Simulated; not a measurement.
# CsPPb: what the fields show

The calculation's input:

```
crystal:
  lattice:
    - [5.11154015, 0.0, 0.0]
    - [0.0, 5.11154015, 0.0]
    - [0.0, 0.0, 9.02273526]
  atoms:
    - { symbol: Cs, position: [0.0, 0.5, 0.80483219] }
    - { symbol: Cs, position: [0.5, 0.0, 0.19516781] }
    - { symbol: P, position: [0.5, 0.0, 0.64509582] }
    - { symbol: P, position: [0.0, 0.5, 0.35490418] }
    - { symbol: Pb, position: [0.5, 0.5, 0.0] }
    - { symbol: Pb, position: [0.0, 0.0, 0.0] }
kpoints:
  mp_grid: { grid: [4, 4, 2] }
hamiltonian:
  xc: pbesol
scf:
  occupations: { method: fermi_dirac, width: 0.03 }
relax:
  f_tol: 0.01
  cell: {}
  max_steps: 120
output:
  write_density: true
  write_potential: true
  elf: true
  volumetric_format: npy
```

Launched as:

```sh
dft run input.yaml --threads 2 --pin off --max-ram 20275MiB --backend cpu --events-out ev --progress --plain --runs-dir out
```

Below, planes, directions and counts refer to the conventional cell (a = 5.15 Å, b = 5.15 Å, c = 7.81 Å, α = 90.00°, β = 90.00°, γ = 90.00°).

The fields are those of the relaxed geometry.

Space group P4/nmm; a cell that goes back to a database of computed crystals (as listed there, or changed since), not necessarily the ambient phase; started from the CaClF-129 prototype, which need not be the ambient phase.

The calculation used DFT, PBEsol, plane waves, PAW.

The density is the valence pseudo-density of a PAW calculation; it isn't the true density close to the nuclei.

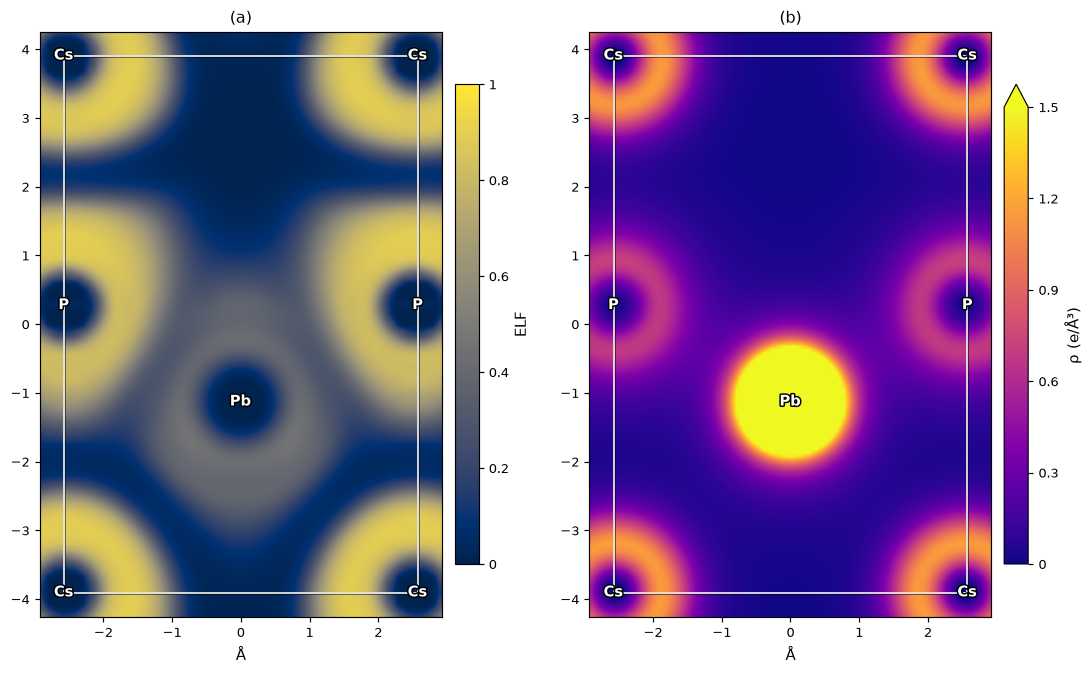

Figure 1. (a) electron localisation function; (b) valence electron density on the (010) plane of the conventional cell.

### What do the fields say about this system?

Atoms in the plane: Cs, P and Pb. P–Pb (2.93 Å): the density is about 0.26 e/Å³ at the midpoint; the ELF peaks at about 0.80 in the valence shell of P, 0.8 Å from its nucleus, and drops to about 0.30 between the two atoms. Cs–P (3.63 Å): ρ at the midpoint is about 0.08 e/Å³; the ELF peaks at about 0.90 in the valence shell of P, 1.0 Å from its nucleus, and drops to about 0.10 between the two atoms: no shared electron pair shows on this line. Cs–Pb (3.79 Å): the density is about 0.06 e/Å³ at the midpoint; the ELF is about 0.05 at the midpoint: no shared electron pair shows on this line. Cs–P (4.18 Å): ρ at the midpoint is about 0.05 e/Å³; the ELF is about 0.05 at the midpoint (no shared electron pair shows on this line). Between the atoms the lowest density in this plane is 0.006 e/Å³. The features right at Cs lie inside the PAW spheres, where the map follows smoothed inner orbitals and isn't to be read closely.

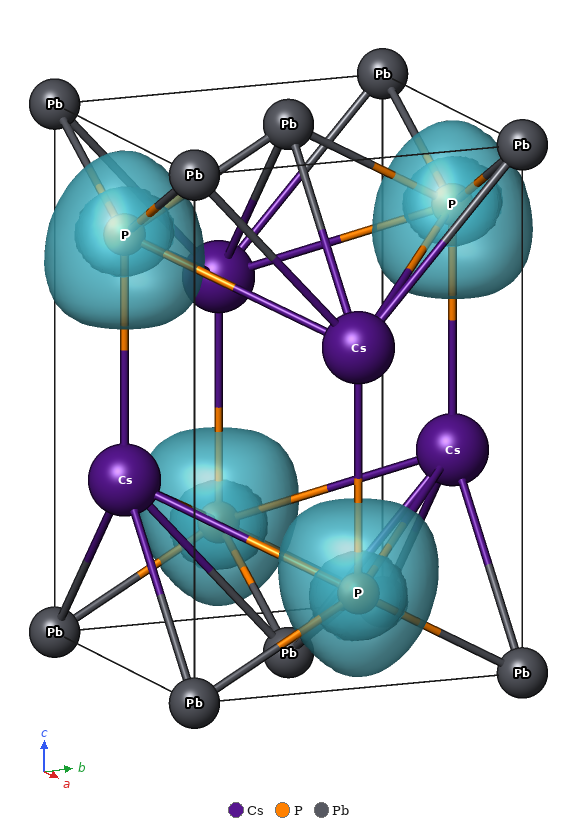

Figure 2. Isosurface of the ELF at 0.75 (cyan), seen slightly off an axis. Only the valence region is drawn (cores and ρ < 0.01 e/Å³ removed). Sticks mark near contacts.

### Identify the bonds, lone pairs and shells in this picture.

The surface consists of two regions wrapped around P (the valence shell of each), counted in one cell of 6 atoms. Regions shared between cells count once.

Time and hardware: the PBEsol relaxation behind this (6 atoms in its input) took 38 s on 2 threads of AMD EPYC 7R13 (Zen 3), with a peak memory of 0.6 GiB. The host was shared with other jobs. The program was a development build.
